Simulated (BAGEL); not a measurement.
# HF/def2-SVPD (density fitting with qzvpp-jkfit) run of CH5NSi (SMILES C[Si]N)

Aim: the vertical ionisation energy of CH5NSi at HF/def2-SVPD (density fitting with qzvpp-jkfit), from 2 runs. 

The results are computed with BAGEL 1.2.2.

### Step 1. The molecule

The species is CH5NSi (8 atoms), meant as a singlet with charge 0. As SMILES, `C[Si]N`. The coordinates come from a PBE0-D4/def2-TZVP relaxation. This is one conformer, not always the lowest.

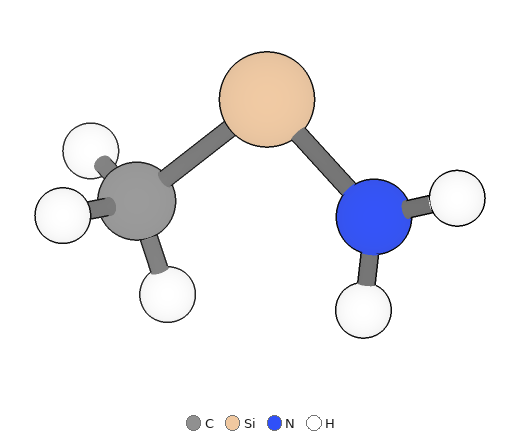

The structure, seen from a chosen angle (carbon grey, silicon light orange, nitrogen blue, hydrogen white).

### Step 2. A single-point energy at HF/def2-SVPD (density fitting with qzvpp-jkfit)

Contents of input.json:

```json
{ "bagel": [

{
  "title": "molecule",
  "basis": "def2-svpd.json",
  "df_basis": "qzvpp-jkfit",
  "angstrom": true,
  "geometry": [
    { "atom": "C", "xyz": [      -0.660000,       0.824700,      -0.552100 ] },
    { "atom": "Si", "xyz": [       0.963800,       0.653800,       0.427700 ] },
    { "atom": "N", "xyz": [       0.932200,      -1.034400,       0.690700 ] },
    { "atom": "H", "xyz": [      -1.026400,      -0.101800,      -1.004300 ] },
    { "atom": "H", "xyz": [      -0.562500,       1.583400,      -1.334100 ] },
    { "atom": "H", "xyz": [      -1.431400,       1.195000,       0.135900 ] },
    { "atom": "H", "xyz": [       1.651200,      -1.501900,       1.220100 ] },
    { "atom": "H", "xyz": [       0.225200,      -1.675700,       0.360300 ] }
  ]
},

{ "title": "hf" },

{ "title": "print", "file": "orbitals.molden", "orbitals": true }

]}
```

The basis set def2-SVPD is read from a file made from the Basis Set Exchange's data (not shown).

On the command line:

```bash
$ BAGEL_NUM_THREADS=1 BAGEL input.json > input.out
```

What it wrote:

```text
* using 1 threads per process

  ===============================================================
  ===============================================================

  *** Geometry ***

  { "atom" : "C", "xyz" : [     -1.247219,      1.558457,     -1.043318 ] },
  { "atom" : "Si", "xyz" : [      1.821318,      1.235503,      0.808236 ] },
  { "atom" : "N", "xyz" : [      1.761603,     -1.954733,      1.305234 ] },
  { "atom" : "H", "xyz" : [     -1.939615,     -0.192374,     -1.897852 ] },
  { "atom" : "H", "xyz" : [     -1.062971,      2.992192,     -2.521084 ] },
  { "atom" : "H", "xyz" : [     -2.704954,      2.258223,      0.256814 ] },
  { "atom" : "H", "xyz" : [      3.120316,     -2.838180,      2.305655 ] },
  { "atom" : "H", "xyz" : [      0.425566,     -3.166614,      0.680868 ] },

  Number of auxiliary basis functions:      370

  Since a DF basis is specified, we compute 2- and 3-index integrals:
    o Being stored without compression. Storage requirement is 0.032 GB

  Number of basis functions:      104
  Number of electrons      :       32

    * METHOD: MOLECULE                             0.14

  *** RHF ***

  === Nuclear Repulsion ===
   100.3690905671

      * DIIS with orbital gradients will be used.

  === RHF iteration (def2-svpd.json) ===
      0       -383.77390201          0.01980957           0.05
      1       -383.93185929          0.01294575           0.05
      2       -383.99829673          0.00181624           0.05
      3       -384.00066923          0.00071137           0.04
      4       -384.00097082          0.00013293           0.04
      5       -384.00098731          0.00002951           0.04
      6       -384.00098829          0.00000894           0.04
      7       -384.00098837          0.00000232           0.05
      8       -384.00098838          0.00000114           0.05
      9       -384.00098838          0.00000034           0.05
     10       -384.00098838          0.00000017           0.05
     11       -384.00098838          0.00000008           0.05
     12       -384.00098838          0.00000002           0.05
     13       -384.00098838          0.00000001           0.05
    * SCF iteration converged.

    * Permanent dipole moment:
           (    0.358511,     0.700487,     0.093796) a.u.

    * METHOD: HF                                   0.79

    * METHOD: PRINT                                0.02

  ===============================================================
```

It took 1.2 s on 1 thread of Arm Neoverse V2, shared host; peak memory 0.11 GiB.

### Step 3. The doublet cation at the same level

Contents of job.json:

```json
{ "bagel" : [

{
  "title" : "molecule",
  "basis" : "def2-svpd.json",
  "df_basis" : "qzvpp-jkfit",
  "angstrom" : true,
  "geometry" : [
    { "atom" : "C", "xyz" : [   -0.660000,    0.824700,   -0.552100 ] },
    { "atom" : "Si", "xyz" : [    0.963800,    0.653800,    0.427700 ] },
    { "atom" : "N", "xyz" : [    0.932200,   -1.034400,    0.690700 ] },
    { "atom" : "H", "xyz" : [   -1.026400,   -0.101800,   -1.004300 ] },
    { "atom" : "H", "xyz" : [   -0.562500,    1.583400,   -1.334100 ] },
    { "atom" : "H", "xyz" : [   -1.431400,    1.195000,    0.135900 ] },
    { "atom" : "H", "xyz" : [    1.651200,   -1.501900,    1.220100 ] },
    { "atom" : "H", "xyz" : [    0.225200,   -1.675700,    0.360300 ] }
  ]
},
{ "title" : "uhf", "charge" : 1, "nopen" : 1 },
{ "title" : "print", "file" : "orbitals.molden", "orbitals" : true }

]}
```

The basis set def2-SVPD is read from a file made from the Basis Set Exchange's data (not shown).

On the command line:

```bash
$ BAGEL_NUM_THREADS=1 BAGEL job.json > job.out
```

What it wrote:

```text
* using 1 threads per process

  ===============================================================
  ===============================================================

  *** Geometry ***

  { "atom" : "C", "xyz" : [     -1.247219,      1.558457,     -1.043318 ] },
  { "atom" : "Si", "xyz" : [      1.821318,      1.235503,      0.808236 ] },
  { "atom" : "N", "xyz" : [      1.761603,     -1.954733,      1.305234 ] },
  { "atom" : "H", "xyz" : [     -1.939615,     -0.192374,     -1.897852 ] },
  { "atom" : "H", "xyz" : [     -1.062971,      2.992192,     -2.521084 ] },
  { "atom" : "H", "xyz" : [     -2.704954,      2.258223,      0.256814 ] },
  { "atom" : "H", "xyz" : [      3.120316,     -2.838180,      2.305655 ] },
  { "atom" : "H", "xyz" : [      0.425566,     -3.166614,      0.680868 ] },

  Number of auxiliary basis functions:      370

  Since a DF basis is specified, we compute 2- and 3-index integrals:
    o Being stored without compression. Storage requirement is 0.032 GB

  Number of basis functions:      104
  Number of electrons      :       32

    * METHOD: MOLECULE                             0.14

  *** Open-shell HF ***

  === Nuclear Repulsion ===
   100.3690905671

      * DIIS with orbital gradients will be used.

  === UHF iteration (def2-svpd.json) ===
      0       -383.50063000          0.03624691           0.09
      1       -383.66217709          0.02494408           0.09
      2       -383.70608062          0.01454455           0.09
      3       -383.73079360          0.00160740           0.10
      4       -383.73158669          0.00062973           0.09
      5       -383.73172882          0.00014108           0.10
      6       -383.73175343          0.00006231           0.09
      7       -383.73176252          0.00002848           0.10
      8       -383.73176745          0.00001338           0.10
      9       -383.73177063          0.00000813           0.10
     10       -383.73177190          0.00000462           0.10
     11       -383.73177307          0.00000318           0.10
     12       -383.73177355          0.00000175           0.10
     13       -383.73177375          0.00000115           0.10
     14       -383.73177381          0.00000068           0.10
     15       -383.73177382          0.00000033           0.10
     16       -383.73177382          0.00000016           0.09
     17       -383.73177382          0.00000007           0.10
     18       -383.73177382          0.00000003           0.10
     19       -383.73177382          0.00000002           0.10
     20       -383.73177382          0.00000001           0.10
     21       -383.73177382          0.00000001           0.10
    * SCF iteration converged.

    * S^2 (UHF) is 0.7668

    * Permanent dipole moment:
           (   -0.390079,    -0.221820,    -0.213332) a.u.

    * METHOD: UHF                                  2.26

    * METHOD: PRINT                                0.02

  ===============================================================
```

Wall time 2.6 s (1 thread of Arm Neoverse V2, shared host); peak memory 0.11 GiB.

### Step 4. Results

Level: HF/def2-SVPD (density fitting with qzvpp-jkfit).

| quantity | value |
| --- | --- |
| singlet CH5NSi: total energy | -384.00099 Eh |
| singlet CH5NSi: dipole moment | 2.01 D |
| singlet CH5NSi: HOMO energy | -8.43 eV |
| singlet CH5NSi: LUMO energy | 2.17 eV |
| singlet CH5NSi: HOMO–LUMO gap | 10.60 eV |
| doublet cation: total energy | -383.73177 Eh |
| doublet cation: ⟨S²⟩ | 0.767 |
| vertical ionisation energy (to the doublet cation) | 7.326 eV |

The vertical ionisation energy comes to 7.33 eV (169 kcal/mol). −ε(HOMO) before ionisation, 8.43 eV, is 1.10 eV above this ionisation energy.
